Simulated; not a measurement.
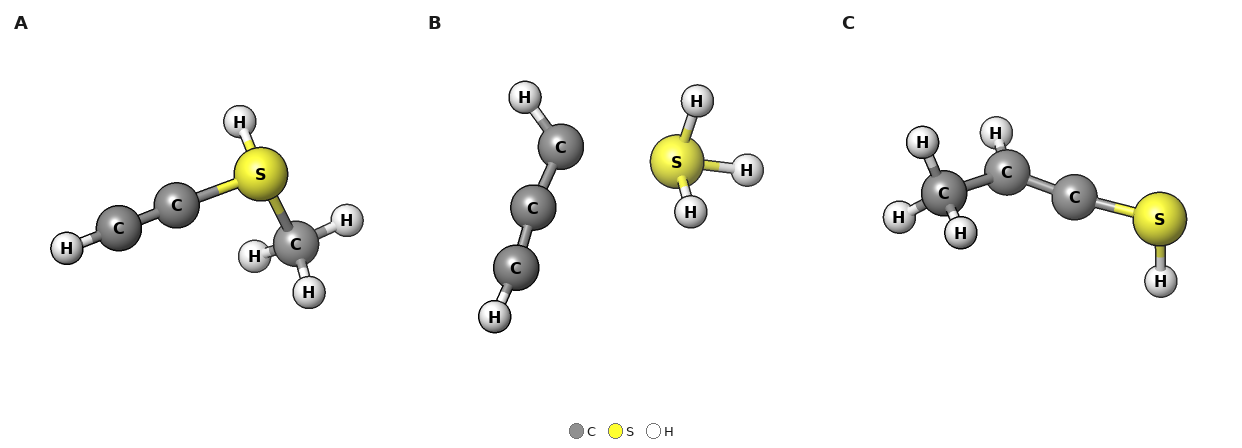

3 stationary structures of one formula. Charge +1, singlet. Geometries: PBE0-D4/def2-TZVP. Electronic energies: PBE0-D4/def2-TZVPP, without zero-point energy. No frequency run is at hand to confirm each as a minimum. Each is one conformer, not always the lowest.

**Rank them by energy, lowest first.**

C is lowest; A lies 0.929 eV above it, B lies 4.294 eV above it.

Time and hardware: 3 timed runs behind this (PBE0-D4/def2-TZVPP; inputs of 9 atoms) took 2.6 to 2.8 s of wall time each, on 2 threads of Arm Neoverse V2. The hosts were shared, and the program was a development build.
